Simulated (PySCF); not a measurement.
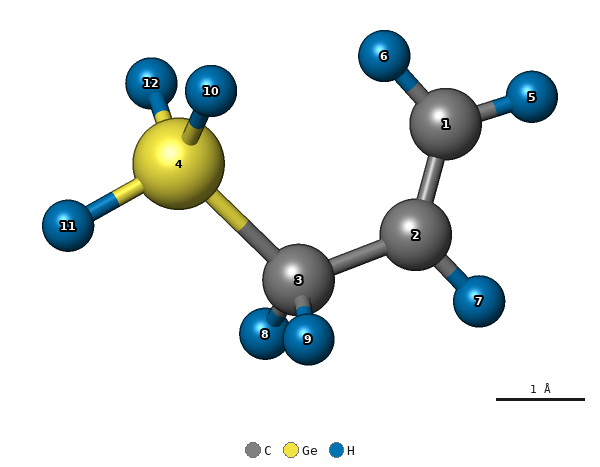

Fig. 1: The starting structure (ball-and-stick view, seen at a tilt; atoms are numbered from 1 in the order of the input). Sticks mark near contacts. Bond lengths as drawn: C–C 1.32 to 1.49 Å, C–Ge 1.97 Å, C–H 1.08 to 1.10 Å and Ge–H 1.49 to 1.50 Å.

# Geometry relaxation, with input and output: C$_{3}$H$_{8}$Ge

C$_{3}$H$_{8}$Ge, computed with PBE0-D3(BJ)/def2-SVP geometry optimisation from the GFN2-xTB point and Hessian, gas phase (PySCF 2.14.0).

## Input file
```
{"job": {"xc": "PBE0", "basis": "def2-SVP", "kind": "refine"}, "charge": 0, "multiplicity": 1}
C     -1.620408    -0.413669     0.778014
C     -1.102551    -0.492695    -0.431714
C      0.288603    -0.102991    -0.806208
Ge     1.444889     0.585205     0.638135
H     -2.634496    -0.710474     0.986588
H     -1.043954    -0.044526     1.613847
H     -1.705392    -0.867368    -1.252618
H      0.785586    -0.967193    -1.259441
H      0.241074     0.653401    -1.596781
H      0.912446     1.834290     1.263502
H      2.788159     0.918445     0.067908
H      1.666537    -0.413274     1.728334
```

The first line tells a small driver script what to run in PySCF; the rest is the geometry in Å.

Hardware: 1 CPU thread, shared host.

Run as:
```bash
OMP_NUM_THREADS=1 python <driver script> task.json out
```

## What the program printed
```
step      E/eV     max force
  0    -59738.34850   0.8831
  1    -59738.44059   0.2351
  2    -59738.44588   0.0274
  3    -59738.44593   0.0052
```

## Trajectory as extended XYZ (Å, eV, eV/Å), 4 frames, from step=0 to step=3
```
12
Properties=species:S:1:pos:R:3:forces:R:3 step=0 energy=-59738.34850
C    -1.6204   -0.4137    0.7780   -0.2430  -0.0040   0.3580
C    -1.1026   -0.4927   -0.4317    0.6170   0.1290  -0.3760
C     0.2886   -0.1030   -0.8062   -0.0230   0.0640   0.3410
Ge    1.4449    0.5852    0.6381   -0.3850  -0.2720  -0.6900
H    -2.6345   -0.7105    0.9866   -0.5650  -0.1710   0.0990
H    -1.0440   -0.0445    1.6138    0.2380   0.1740   0.4530
H    -1.7054   -0.8674   -1.2526   -0.3360  -0.1740  -0.2920
H     0.7856   -0.9672   -1.2594    0.2520  -0.1880  -0.1380
H     0.2411    0.6534   -1.5968    0.1090   0.2330  -0.2230
H     0.9124    1.8343    1.2635   -0.4330   0.7070   0.3010
H     2.7882    0.9184    0.0679    0.7410   0.1620  -0.4180
H     1.6665   -0.4133    1.7283    0.0280  -0.6600   0.5860
12
Properties=species:S:1:pos:R:3:forces:R:3 step=1 energy=-59738.44059
C    -1.6406   -0.4168    0.7957   -0.0150   0.0100   0.0770
C    -1.0905   -0.4852   -0.4173   -0.1020  -0.0430  -0.0430
C     0.3017   -0.0979   -0.8013    0.0650   0.0010  -0.0970
Ge    1.4677    0.5893    0.6215    0.0930   0.0650   0.1580
H    -2.6756   -0.7281    0.9687    0.0560   0.0160  -0.0150
H    -1.0881   -0.0494    1.6689   -0.0330  -0.0180  -0.0350
H    -1.7150   -0.8662   -1.2397    0.0510   0.0250   0.0380
H     0.8149   -0.9623   -1.2631   -0.0130   0.0340   0.0320
H     0.2687    0.6651   -1.6016    0.0050  -0.0210   0.0440
H     0.8666    1.8770    1.2519    0.1070  -0.1900  -0.0880
H     2.8539    0.9274    0.0058   -0.2000  -0.0480   0.0920
H     1.6568   -0.4736    1.7401   -0.0130   0.1680  -0.1620
12
Properties=species:S:1:pos:R:3:forces:R:3 step=2 energy=-59738.44588
C    -1.6435   -0.4176    0.7955   -0.0030   0.0000   0.0050
C    -1.0923   -0.4860   -0.4175   -0.0110  -0.0030   0.0030
C     0.3019   -0.0975   -0.7998   -0.0040  -0.0040  -0.0130
Ge    1.4666    0.5893    0.6232    0.0220   0.0100   0.0130
H    -2.6776   -0.7293    0.9656    0.0160   0.0050  -0.0040
H    -1.0938   -0.0503    1.6690   -0.0070  -0.0040  -0.0090
H    -1.7122   -0.8665   -1.2411    0.0030   0.0020   0.0040
H     0.8167   -0.9607   -1.2588   -0.0010   0.0050   0.0050
H     0.2703    0.6667   -1.5972    0.0010  -0.0020   0.0060
H     0.8805    1.8695    1.2508    0.0040  -0.0140  -0.0070
H     2.8398    0.9229    0.0058   -0.0180  -0.0040   0.0080
H     1.6640   -0.4613    1.7339   -0.0040   0.0110  -0.0120
12
Properties=species:S:1:pos:R:3:forces:R:3 step=3 energy=-59738.44593
C    -1.6426   -0.4174    0.7957    0.0010   0.0000  -0.0010
C    -1.0923   -0.4858   -0.4174    0.0010   0.0000   0.0000
C     0.3020   -0.0977   -0.8002    0.0010   0.0000   0.0000
Ge    1.4669    0.5894    0.6231   -0.0050  -0.0010   0.0010
H    -2.6763   -0.7287    0.9662   -0.0010  -0.0010   0.0000
H    -1.0927   -0.0508    1.6689    0.0010   0.0000   0.0010
H    -1.7128   -0.8657   -1.2407    0.0000   0.0000   0.0000
H     0.8168   -0.9609   -1.2586    0.0000  -0.0010   0.0000
H     0.2707    0.6666   -1.5973    0.0000   0.0000   0.0000
H     0.8791    1.8681    1.2496    0.0000   0.0000   0.0000
H     2.8393    0.9232    0.0075    0.0020   0.0000  -0.0020
H     1.6625   -0.4610    1.7329    0.0010   0.0000   0.0000
```

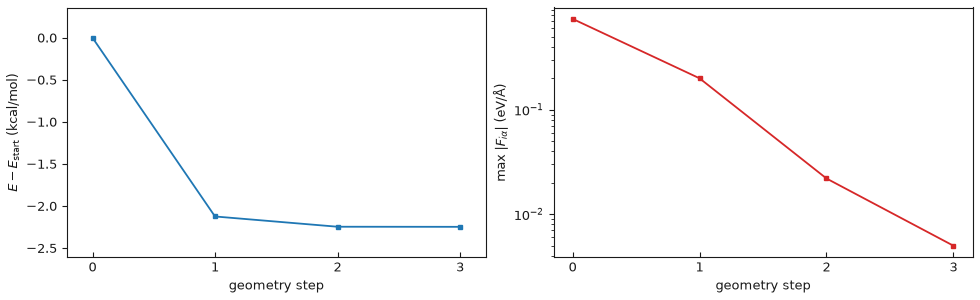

Fig. 2: Progress of the relaxation, step by step (steps are counted from 0).

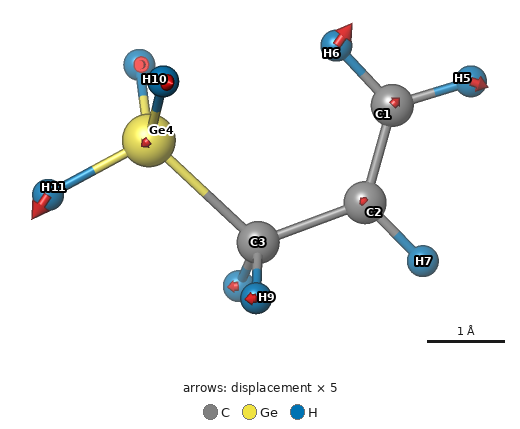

Fig. 3: The starting structure with the displacements as red arrows, magnified 5 times (ball-and-stick view, seen on its broad side). The two geometries are laid on each other by the best rigid fit. H11 moves most after the best rigid fit: 0.079 Å. By element the largest moves are H 0.079 Å, C 0.029 Å, Ge 0.027 Å. Among the contacts that change: Ge4–H10 1.495 → 1.540 Å, Ge4–H11 1.497 → 1.541 Å, C1–H5 1.077 → 1.093 Å, C1–C2 1.318 → 1.334 Å. The energy falls by 2.25 kcal/mol in 3 geometry steps. Largest force component: 0.74 eV/Å at the start, 0.005 eV/Å at the end. (Atoms are counted from 1 in the order of the input.)

## Summary

| quantity | value |
| --- | --- |
| outcome | converged |
| total energy | −2195.347414 hartree |
| wall time | 20 s |
| peak memory | 0.57 GiB |

Hardware used: one thread of Intel Xeon 6975P-C. The machine was shared with other jobs.
